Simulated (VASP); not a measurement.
# Run report: Ag4W4C3, geometry relaxation (part 1 of 3)

- system: Ag4W4C3 (interface cell, 11 atoms in the cell)
- method: Kohn-Sham DFT of a periodic cell, r2SCAN with rVV10, VASP PAW PBE potentials, recommended (VASP 6.6.1)

The run did not end well. It belongs to a series of runs on one base structure; here: ladder = r2scan-rvv10.

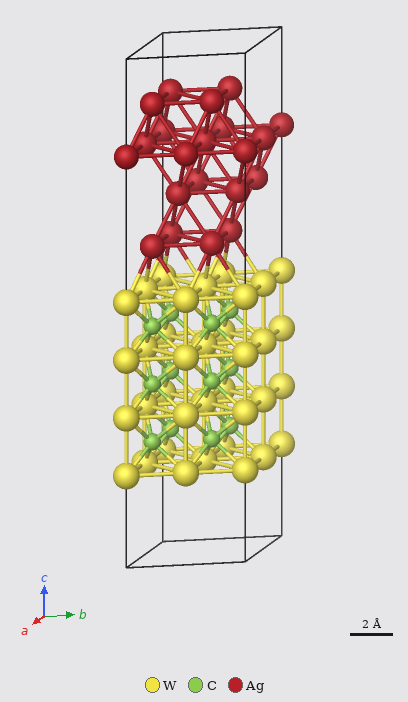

Fig. 1: The structure as given in the input (ball-and-stick view of the 2 × 2 repeat of the cell, with the vacuum cut short, seen slightly off an axis).

INCAR:
```
SYSTEM = Ag4W4C3
ALGO = Normal ; BPARAM = 11.95
CPARAM = 0.0093 ; DIPOL = 0.5 0.5 0.466
EDIFF = 1E-6 ; EDIFFG = -0.02
ENCUT = 520 ; IBRION = 2
IDIPOL = 3 ; ISIF = 2
ISMEAR = 1 ; IVDW_NL = 2
KPAR = 4 ; LASPH = .TRUE.
LCHARG = .FALSE. ; LDIPOL = .TRUE.
LMIXTAU = .TRUE. ; LREAL = .FALSE.
LUSE_VDW = .TRUE. ; LWAVE = .FALSE.
METAGGA = R2SCAN ; NELM = 120
NSW = 90 ; PREC = Accurate
SIGMA = 0.1
```

KPOINTS:
```
k-points
0
G
  15 15 1
  0 0 0
```

POSCAR:
```
Ag4W4C3
1.0
    1.4555329600      2.5210570600      0.0000000000
   -2.9110659100      0.0000000000      0.0000000000
    0.0000000000      0.0000000000     30.0068606300
W C Ag
4 3 4
Selective dynamics
Direct
    0.0000000000      0.0000000000      0.1999542700  F F F
    0.0000000000      0.0000000000      0.2946259200  T T T
    0.0000000000      0.0000000000      0.3892975600  T T T
    0.0000000000      0.0000000000      0.4839692000  T T T
    0.6666670000      0.3333330000      0.2472900900  T T T
    0.6666670000      0.3333330000      0.3419617400  T T T
    0.6666670000      0.3333330000      0.4366333800  T T T
    0.6666670000      0.3333330000      0.5672834800  T T T
    0.3333330000      0.6666670000      0.6448709000  T T T
    0.0000000000      0.0000000000      0.7224583100  T T T
    0.6666670000      0.3333330000      0.8000457300  T T T
```

Hardware: 4 threads of Intel Xeon @ 2.50GHz (Skylake/Cascade Lake), 176 GiB of memory available, shared host.

Launch command:
```bash
cat potpaw_PBE.64/W_sv/POTCAR potpaw_PBE.64/C/POTCAR potpaw_PBE.64/Ag/POTCAR > POTCAR
mpirun -np 4 vasp_std > vasp.out
```

OSZICAR:
```
N       E                     dE             d eps       ncg     rms          rms(c)
DAV:   1     0.102594371691E+04    0.10259E+04   -0.63934E+04  3850   0.174E+03
DAV:   2    -0.277904310866E+03   -0.13038E+04   -0.12614E+04  3930   0.509E+02
DAV:   3    -0.354400008668E+03   -0.76496E+02   -0.74410E+02  4443   0.123E+02
DAV:   4    -0.357617096682E+03   -0.32171E+01   -0.31652E+01  4452   0.225E+01
DAV:   5    -0.357750129507E+03   -0.13303E+00   -0.13264E+00  4796   0.451E+00    0.602E+01
DAV:   6    -0.537265548745E+03   -0.17952E+03   -0.14081E+03  6093   0.124E+02    0.132E+02
DAV:   7    -0.838120957769E+03   -0.30086E+03   -0.10047E+04  6089   0.138E+02    0.136E+02
DAV:   8    -0.789814864314E+03    0.48306E+02   -0.87200E+02  4381   0.923E+01    0.132E+02
DAV:   9    -0.106930527787E+04   -0.27949E+03   -0.68760E+02  5108   0.616E+01    0.162E+02
DAV:  10    -0.585294756360E+03    0.48401E+03   -0.11743E+03  5406   0.735E+01    0.916E+01
DAV:  11    -0.437146648778E+03    0.14815E+03   -0.94498E+03  6131   0.149E+02    0.138E+02
DAV:  12    -0.513099524553E+03   -0.75953E+02   -0.97559E+02  4610   0.100E+02    0.106E+02
DAV:  13    -0.425821009019E+03    0.87279E+02   -0.82330E+01  4740   0.378E+01    0.740E+01
DAV:  14    -0.980359788666E+03   -0.55454E+03   -0.17583E+03  5283   0.873E+01    0.349E+02
DAV:  15    -0.878170893699E+03    0.10219E+03   -0.35910E+02  5249   0.509E+01    0.274E+02
DAV:  16    -0.876407960328E+03    0.17629E+01   -0.24863E+01  6332   0.112E+01    0.273E+02
DAV:  17    -0.864630983258E+03    0.11777E+02   -0.37009E+00  6140   0.498E+00    0.277E+02
DAV:  18    -0.110290058423E+04   -0.23827E+03   -0.59484E+01  4852   0.252E+01    0.602E+02
DAV:  19    -0.130178507648E+04   -0.19888E+03   -0.20548E+01  5052   0.159E+01    0.234E+03
DAV:  20    -0.121957121101E+04    0.82214E+02   -0.69273E+00  5324   0.815E+00    0.118E+03
DAV:  21    -0.492449728655E+03    0.72712E+03   -0.54983E+02  4831   0.778E+01    0.246E+02
DAV:  22    -0.625259229037E+03   -0.13281E+03   -0.21295E+02  4599   0.325E+01    0.178E+02
DAV:  23    -0.660107206453E+03   -0.34848E+02   -0.30424E+01  5132   0.111E+01    0.181E+02
DAV:  24    -0.669711673379E+03   -0.96045E+01   -0.67471E+00  5132   0.498E+00    0.179E+02
DAV:  25    -0.844527480632E+03   -0.17482E+03   -0.64304E+01  4900   0.177E+01    0.256E+02
DAV:  26    -0.779346377833E+03    0.65181E+02   -0.12715E+01  4507   0.800E+00    0.223E+02
DAV:  27    -0.730806419412E+03    0.48540E+02   -0.20652E+01  4380   0.964E+00    0.183E+02
DAV:  28    -0.534068939258E+03    0.19674E+03   -0.11534E+02  4583   0.314E+01    0.158E+02
DAV:  29    -0.845850504060E+03   -0.31178E+03   -0.21949E+02  4665   0.422E+01    0.234E+03
DAV:  30    -0.856651669571E+03   -0.10801E+02   -0.23228E+01  4998   0.109E+01    0.233E+03
DAV:  31    -0.794663532400E+03    0.61988E+02   -0.29219E+01  5113   0.855E+00    0.301E+02
DAV:  32    -0.853349809627E+03   -0.58686E+02   -0.16455E+01  4449   0.145E+01    0.301E+02
DAV:  33    -0.872404525271E+03   -0.19055E+02   -0.33589E+01  4748   0.150E+01    0.544E+02
DAV:  34    -0.945543345055E+03   -0.73139E+02   -0.31912E+01  5609   0.102E+01    0.250E+03
DAV:  35    -0.101625011149E+04   -0.70707E+02   -0.18430E+01  4788   0.883E+00    0.278E+03
DAV:  36    -0.137509786816E+04   -0.35885E+03   -0.84930E+01  4694   0.400E+01    0.438E+03
DAV:  37    -0.111602017032E+04    0.25908E+03   -0.37912E+01  5604   0.256E+01    0.315E+03
DAV:  38    -0.121402075306E+04   -0.98001E+02   -0.19044E+01  4724   0.185E+01    0.309E+03
DAV:  39    -0.104896396674E+04    0.16506E+03   -0.72224E+00  4772   0.108E+01    0.299E+03
DAV:  40    -0.815705359741E+03    0.23326E+03   -0.46305E+01  4476   0.287E+01    0.214E+02
DAV:  41    -0.429448676388E+03    0.38626E+03   -0.11660E+03  5148   0.746E+01    0.160E+02
DAV:  42    -0.540168943237E+03   -0.11072E+03   -0.60943E+02  5516   0.478E+01    0.117E+02
DAV:  43    -0.533576332829E+03    0.65926E+01   -0.11759E+02  5468   0.197E+01    0.102E+02
DAV:  44    -0.530907495509E+03    0.26688E+01   -0.28031E+01  5164   0.871E+00    0.973E+01
DAV:  45    -0.530738891261E+03    0.16860E+00   -0.10877E+01  5364   0.493E+00    0.948E+01
DAV:  46    -0.525338396338E+03    0.54005E+01   -0.32369E+00  4945   0.248E+00    0.937E+01
DAV:  47    -0.482243218206E+03    0.43095E+02   -0.92642E+00  4233   0.822E+00    0.844E+01
DAV:  48    -0.441690269630E+03    0.40553E+02   -0.16251E+01  4756   0.117E+01    0.728E+01
DAV:  49    -0.397200371526E+03    0.44490E+02   -0.20143E+01  4340   0.151E+01    0.569E+01
DAV:  50    -0.379836487567E+03    0.17364E+02   -0.32911E+01  4553   0.203E+01    0.459E+01
DAV:  51    -0.361083057964E+03    0.18753E+02   -0.28186E+02  5032   0.529E+01    0.462E+01
DAV:  52    -0.381774524724E+03   -0.20691E+02   -0.11374E+02  4492   0.297E+01    0.599E+01
DAV:  53    -0.387870856824E+03   -0.60963E+01   -0.12445E+01  4692   0.100E+01    0.645E+01
DAV:  54    -0.395579537740E+03   -0.77087E+01   -0.22957E+00  4819   0.419E+00    0.670E+01
DAV:  55    -0.386937786788E+03    0.86418E+01   -0.31206E+00  4382   0.891E+00    0.622E+01
DAV:  56    -0.453980084176E+03   -0.67042E+02   -0.15401E+02  4683   0.539E+01    0.755E+01
DAV:  57    -0.375478361317E+03    0.78502E+02   -0.16292E+02  4681   0.375E+01    0.422E+01
DAV:  58    -0.374366766449E+03    0.11116E+01   -0.68941E+01  4761   0.335E+01    0.384E+01
DAV:  59    -0.383053043666E+03   -0.86863E+01   -0.24834E+01  4194   0.253E+01    0.403E+01
DAV:  60    -0.371762832773E+03    0.11290E+02   -0.28666E+01  4018   0.212E+01    0.365E+01
DAV:  61    -0.389946776686E+03   -0.18184E+02   -0.17397E+01  4694   0.178E+01    0.412E+01
DAV:  62    -0.379141807526E+03    0.10805E+02   -0.77993E+00  4175   0.930E+00    0.380E+01
DAV:  63    -0.375242383810E+03    0.38994E+01   -0.19493E+00  4284   0.589E+00    0.382E+01
DAV:  64    -0.372694565760E+03    0.25478E+01   -0.38748E+00  4161   0.831E+00    0.406E+01
DAV:  65    -0.373545254328E+03   -0.85069E+00   -0.10781E+00  4176   0.444E+00    0.399E+01
DAV:  66    -0.358336385952E+03    0.15209E+02   -0.25467E+01  5095   0.194E+01    0.320E+01
DAV:  67    -0.361596103580E+03   -0.32597E+01   -0.60128E+00  4262   0.781E+00    0.337E+01
DAV:  68    -0.359125619819E+03    0.24705E+01   -0.11401E+00  4422   0.373E+00    0.328E+01
DAV:  69    -0.354161785518E+03    0.49638E+01   -0.61324E+00  4860   0.106E+01    0.325E+01
DAV:  70    -0.352425944007E+03    0.17358E+01   -0.13539E+01  4697   0.144E+01    0.326E+01
DAV:  71    -0.350516865686E+03    0.19091E+01   -0.23665E+01  4444   0.178E+01    0.272E+01
DAV:  72    -0.344051371789E+03    0.64655E+01   -0.15372E+01  4579   0.181E+01    0.268E+01
DAV:  73    -0.347059819004E+03   -0.30084E+01   -0.66875E+00  4268   0.831E+00    0.295E+01
DAV:  74    -0.349877453244E+03   -0.28176E+01   -0.26858E+00  4372   0.439E+00    0.323E+01
DAV:  75    -0.350584442092E+03   -0.70699E+00   -0.35576E-01  4166   0.271E+00    0.331E+01
DAV:  76    -0.346437056358E+03    0.41474E+01   -0.21351E+00  4712   0.593E+00    0.304E+01
DAV:  77    -0.351461836951E+03   -0.50248E+01   -0.30573E+00  4372   0.580E+00    0.342E+01
DAV:  78    -0.352042993242E+03   -0.58116E+00   -0.52938E-01  4257   0.360E+00    0.361E+01
DAV:  79    -0.355183479382E+03   -0.31405E+01   -0.45871E-01  4502   0.298E+00    0.373E+01
DAV:  80    -0.353291800453E+03    0.18917E+01   -0.35238E-01  4362   0.280E+00    0.381E+01
DAV:  81    -0.357394163679E+03   -0.41024E+01   -0.59933E+01  4695   0.322E+01    0.541E+01
DAV:  82    -0.356674567278E+03    0.71960E+00   -0.76027E+00  4281   0.785E+00    0.534E+01
DAV:  83    -0.354587321725E+03    0.20872E+01   -0.51868E-01  4747   0.261E+00    0.520E+01
DAV:  84    -0.354427045446E+03    0.16028E+00   -0.45914E-01  4572   0.290E+00    0.516E+01
DAV:  85    -0.354121271084E+03    0.30577E+00   -0.98677E-01  4788   0.479E+00    0.506E+01
DAV:  86    -0.362533674518E+03   -0.84124E+01   -0.28089E+01  4822   0.193E+01    0.466E+01
DAV:  87    -0.360508881275E+03    0.20248E+01   -0.70363E+00  4473   0.877E+00    0.479E+01
DAV:  88    -0.352700671028E+03    0.78082E+01   -0.15013E+01  4686   0.113E+01    0.485E+01
DAV:  89    -0.361197728020E+03   -0.84971E+01   -0.18765E+01  4633   0.139E+01    0.559E+01
DAV:  90    -0.364358020511E+03   -0.31603E+01   -0.33457E+00  4308   0.569E+00    0.577E+01
DAV:  91    -0.370258718328E+03   -0.59007E+01   -0.56305E+01  4630   0.287E+01    0.508E+01
DAV:  92    -0.348664030712E+03    0.21595E+02   -0.19756E+01  4470   0.164E+01    0.422E+01
DAV:  93    -0.339158064621E+03    0.95060E+01   -0.88383E+00  4468   0.113E+01    0.281E+01
DAV:  94    -0.332912902159E+03    0.62452E+01   -0.88197E+00  4686   0.886E+00    0.206E+01
DAV:  95    -0.339321930638E+03   -0.64090E+01   -0.26661E+01  4313   0.117E+01    0.389E+01
DAV:  96    -0.351134502137E+03   -0.11813E+02   -0.10823E+01  4540   0.116E+01    0.463E+01
DAV:  97    -0.334598098079E+03    0.16536E+02   -0.84395E+00  4342   0.898E+00    0.346E+01
DAV:  98    -0.329394672953E+03    0.52034E+01   -0.41403E+00  4812   0.454E+00    0.268E+01
DAV:  99    -0.329374057802E+03    0.20615E-01   -0.24526E-01  4412   0.215E+00    0.278E+01
DAV: 100    -0.323364408722E+03    0.60096E+01   -0.62602E+00  4332   0.913E+00    0.162E+01
DAV: 101    -0.320435906506E+03    0.29285E+01   -0.15022E+01  4553   0.159E+01    0.970E+00
DAV: 102    -0.320820525971E+03   -0.38462E+00   -0.10991E+00  4156   0.419E+00    0.928E+00
DAV: 103    -0.319074869130E+03    0.17457E+01   -0.73763E-01  4223   0.656E+00    0.868E+00
DAV: 104    -0.319767796200E+03   -0.69293E+00   -0.54816E-01  4249   0.524E+00    0.845E+00
DAV: 105    -0.318486594761E+03    0.12812E+01   -0.37221E-01  4019   0.397E+00    0.832E+00
DAV: 106    -0.319182463220E+03   -0.69587E+00   -0.23114E-01  4076   0.371E+00    0.849E+00
DAV: 107    -0.320178491508E+03   -0.99603E+00   -0.66906E-01  4220   0.576E+00    0.890E+00
DAV: 108    -0.321091563560E+03   -0.91307E+00   -0.50637E-01  4148   0.610E+00    0.919E+00
DAV: 109    -0.319907117179E+03    0.11844E+01   -0.12019E+00  4380   0.457E+00    0.860E+00
DAV: 110    -0.320347921928E+03   -0.44080E+00   -0.19943E+00  4252   0.826E+00    0.942E+00
DAV: 111    -0.319514184700E+03    0.83374E+00   -0.32681E+00  4316   0.523E+00    0.862E+00
DAV: 112    -0.319467142496E+03    0.47042E-01   -0.13163E-01  4220   0.259E+00    0.861E+00
DAV: 113    -0.319339077056E+03    0.12807E+00   -0.32503E-02  4244   0.101E+00    0.852E+00
DAV: 114    -0.320078822049E+03   -0.73974E+00   -0.16835E+00  4318   0.817E+00    0.864E+00
DAV: 115    -0.320087361276E+03   -0.85392E-02   -0.15303E-01  4001   0.167E+00    0.868E+00
DAV: 116    -0.320779481683E+03   -0.69212E+00   -0.51605E-01  4140   0.423E+00    0.879E+00
DAV: 117    -0.320889295305E+03   -0.10981E+00   -0.10629E-01  4153   0.184E+00    0.892E+00
DAV: 118    -0.322401514655E+03   -0.15122E+01   -0.15602E+00  4385   0.525E+00    0.106E+01
DAV: 119    -0.322448588732E+03   -0.47074E-01   -0.69651E-02  4059   0.105E+00    0.108E+01
DAV: 120    -0.322411219463E+03    0.37369E-01   -0.51094E-03  5148   0.323E-01
   1 F= -.32241122E+03 E0= -.32241294E+03  d E =-.322411E+03
       N       E                     dE             d eps       ncg     rms          rms(c)
DAV:   1    -0.322765948109E+03   -0.31736E+00   -0.11404E+02  3618   0.395E+01    0.178E+01
DAV:   2    -0.170545250241E+04   -0.13827E+04   -0.13120E+04  6010   0.294E+02    0.922E+02
DAV:   3    -0.162892763564E+04    0.76525E+02   -0.12791E+03  4929   0.125E+02    0.180E+03
DAV:   4    -0.152580753935E+04    0.10312E+03   -0.15230E+02  5492   0.327E+01    0.308E+03
DAV:   5    -0.444178178378E+03    0.10816E+04   -0.14148E+03  5027   0.881E+01    0.215E+02
DAV:   6    -0.797243691881E+03   -0.35307E+03   -0.12861E+04  6363   0.116E+02    0.171E+02
DAV:   7    -0.278978929069E+03    0.51826E+03   -0.83919E+03  5334   0.212E+02    0.776E+01
DAV:   8    -0.357506468599E+03   -0.78528E+02   -0.11305E+03  5392   0.983E+01    0.433E+01
DAV:   9    -0.491257827777E+03   -0.13375E+03   -0.69454E+02  4916   0.726E+01    0.830E+01
DAV:  10    -0.542873841294E+03   -0.51616E+02   -0.14146E+02  4956   0.300E+01    0.918E+01
DAV:  11    -0.391630811521E+03    0.15124E+03   -0.17392E+02  5273   0.281E+01    0.563E+01
DAV:  12    -0.333137071651E+03    0.58494E+02   -0.12790E+02  4886   0.187E+01    0.267E+01
DAV:  13    -0.320715399457E+03    0.12422E+02   -0.31484E+02  5218   0.437E+01    0.223E+01
DAV:  14    -0.322356530577E+03   -0.16411E+01   -0.44659E+01  4374   0.195E+01    0.191E+01
DAV:  15    -0.325087781748E+03   -0.27313E+01   -0.55264E+00  4316   0.939E+00    0.204E+01
DAV:  16    -0.325827901156E+03   -0.74012E+00   -0.15910E+00  4620   0.516E+00    0.210E+01
DAV:  17    -0.325076895715E+03    0.75101E+00   -0.56332E-01  4356   0.374E+00    0.200E+01
DAV:  18    -0.321972726519E+03    0.31042E+01   -0.30075E+00  4484   0.563E+00    0.169E+01
DAV:  19    -0.319769554155E+03    0.22032E+01   -0.29633E+00  4159   0.561E+00    0.137E+01
DAV:  20    -0.320021829296E+03   -0.25228E+00   -0.52199E-01  4057   0.268E+00    0.141E+01
DAV:  21    -0.317884211576E+03    0.21376E+01   -0.34524E+00  4153   0.734E+00    0.111E+01
DAV:  22    -0.316906731366E+03    0.97748E+00   -0.24611E+00  4244   0.796E+00    0.888E+00
DAV:  23    -0.316881149629E+03    0.25582E-01   -0.18044E-01  4060   0.164E+00    0.874E+00
DAV:  24    -0.316730736225E+03    0.15041E+00   -0.33612E-01  4097   0.587E+00    0.722E+00
DAV:  25    -0.316699954967E+03    0.30781E-01   -0.20040E-01  4244   0.362E+00    0.652E+00
DAV:  26    -0.316840729730E+03   -0.14077E+00   -0.33075E-01  4163   0.348E+00    0.600E+00
DAV:  27    -0.316874925170E+03   -0.34195E-01   -0.80006E-02  4053   0.202E+00    0.609E+00
DAV:  28    -0.316847955749E+03    0.26969E-01   -0.61793E-01  4724   0.392E+00    0.563E+00
DAV:  29    -0.316993685800E+03   -0.14573E+00   -0.21608E-01  4053   0.268E+00    0.569E+00
DAV:  30    -0.317043008164E+03   -0.49322E-01   -0.55585E-02  4109   0.127E+00    0.544E+00
DAV:  31    -0.317046695284E+03   -0.36871E-02   -0.54597E-02  4117   0.118E+00    0.543E+00
DAV:  32    -0.317118231320E+03   -0.71536E-01   -0.49849E-02  4092   0.175E+00    0.509E+00
DAV:  33    -0.317120486548E+03   -0.22552E-02   -0.10160E-02  4132   0.476E-01    0.507E+00
DAV:  34    -0.317119862842E+03    0.62371E-03   -0.78475E-04  4268   0.108E-01    0.509E+00
```

The VASP run behind this (11 atoms in its input) was stopped at its time limit after 3.4 h of wall time on 4 MPI ranks of Intel Xeon Platinum 8259CL (Skylake/Cascade Lake). The machine was shared with other jobs, which can slow a run.
